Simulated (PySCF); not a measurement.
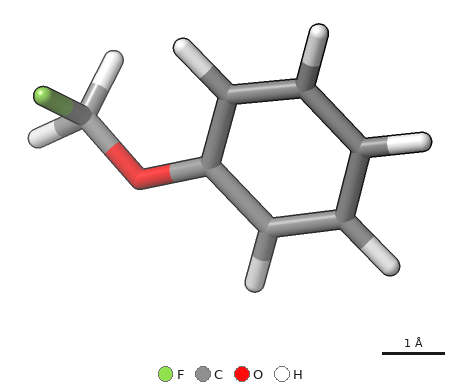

This is the input geometry for a relaxation of C$_{7}$H$_{7}$FO. Style: stick. Shown at a tilt.

The start comes from GFN2-xTB. Its atoms were then displaced at random by about 0.01 Å.

Method: PBE0-D3(BJ)/def2-TZVP geometry optimisation, gas phase in PySCF.

```xyz
16

F     3.0088   -0.7825    0.6598
C     2.6234   -0.0897   -0.4929
O     1.6313    0.8370   -0.2687
C     0.3857    0.4140   -0.0480
C    -0.0107   -0.9102    0.1967
C    -1.3482   -1.2116    0.3993
C    -2.3056   -0.2359    0.3509
C    -1.9312    1.0868    0.1091
C    -0.6218    1.4119   -0.0649
H     2.3335   -0.8612   -1.2089
H     3.5098    0.4574   -0.8172
H     0.7393   -1.6834    0.2817
H    -1.6493   -2.2312    0.5889
H    -3.3701   -0.4860    0.5071
H    -2.7023    1.8453    0.0802
H    -0.3116    2.4370   -0.2624
```

Question: Predict the outcome.

Answer: Over 7 geometry steps the energy falls by 2.50 kcal/mol. H10 moves most after the best rigid fit: 0.12 Å. By element the largest moves are H 0.12 Å, O 0.10 Å, F 0.06 Å, C 0.05 Å. Among the contacts that change: O3–C4 1.334 → 1.370 Å, C4–C9 1.418 → 1.389 Å, C8–C9 1.360 → 1.383 Å, F1–C2 1.399 → 1.377 Å. Bond angles that change, for instance: C5–C4–C9 117.7° → 120.5°, O3–C4–C5 126.3° → 123.6°, F1–C2–O3 113.4° → 111.3°.

History of the run:

```csv
step,"E − E(0), kcal/mol"
0,0.00
1,-2.16
2,-2.14
3,-2.42
4,-2.47
5,-2.49
6,-2.49
7,-2.50
```

Final geometry:

```xyz
16

F     3.0062   -0.8111    0.6112
C     2.6066   -0.0993   -0.4975
O     1.6595    0.8394   -0.1732
C     0.3656    0.4224    0.0001
C     0.0096   -0.8971    0.2439
C    -1.3330   -1.2170    0.3976
C    -2.3094   -0.2378    0.3248
C    -1.9366    1.0804    0.0967
C    -0.6043    1.4137   -0.0680
H     2.2251   -0.8218   -1.2270
H     3.4751    0.4423   -0.8728
H     0.7651   -1.6647    0.3465
H    -1.6100   -2.2472    0.5895
H    -3.3534   -0.4967    0.4522
H    -2.6904    1.8572    0.0410
H    -0.2947    2.4349   -0.2540
```

After the run, drawn alike:

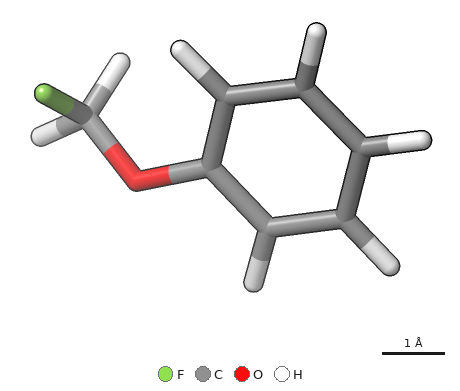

Run time: the PBE0-D3(BJ)/def2-TZVP geometry optimisation behind this (16 atoms in its input) needed 13 min of wall time on 2 threads of Intel Xeon at 2.5 GHz, with a peak memory of 2 GiB. The host was shared, so the time is rough.
